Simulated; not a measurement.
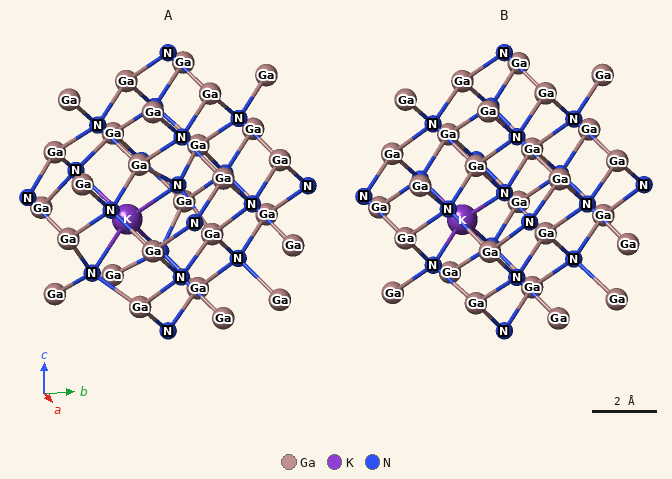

Two geometries of a defect cell of composition Ga₃₁KN₃₂ (cell charge +1), drawn at one scale. One is the start of a relaxation, the other its converged end. A ball-and-stick model of the atoms within 5.0 Å of the atom that moves most (axes of the cell of the calculation (origin shifted)), seen slightly off an axis.

These are results of an electronic-structure code, DFT, PBEsol, PAW, plane waves, not measurements. (plane-wave cutoff 420 eV; k-point mesh 1 × 1 × 1; mesh shifted by (0.25, 0.25, 0.25); collinear spin; atoms relaxed in a fixed cell; force threshold 0.03 eV/Å; at most 80 steps)

> Which of the two is the end point?

Structure A is the relaxed one. The atom that moves furthest is an N atom (0.46 Å along [1 1 1]). Largest moves by element: N 0.46 Å, Ga 0.13 Å, K 0.05 Å. The lattice vectors keep their values. Among the contacts that change: K–N 1.937 → 2.366 Å, K–N 1.986 → 2.367 Å, K–N 2.014 → 2.368 Å, Ga–K 3.164 → 3.285 Å. Among the angles between lasting bonds that change: N–Ga–N 110.8° → 95.1°, N–Ga–N 109.1° → 95.1°, N–Ga–N 108.4° → 95.0°. After 4 geometry steps the energy has fallen by 4.638 eV per cell of the calculation. The largest force component goes from 3.7 to 0.011 eV/Å.

Limits of the set-up: the cell is charged, on a uniform background, and energies carry no finite-size correction.

Timing: the PBEsol relaxation behind this (64 atoms in its input) needed 5.4 s on one NVIDIA GB200 GPU, with 8 threads of Arm Neoverse V2. Command: `dft run in.yaml --threads 8 --pin off --max-ram 118750MiB --runs-dir r --events-out ev --progress --plain --backend cuda --devices 0, --max-vram 170GiB`. The host was shared, and the program was a development build.
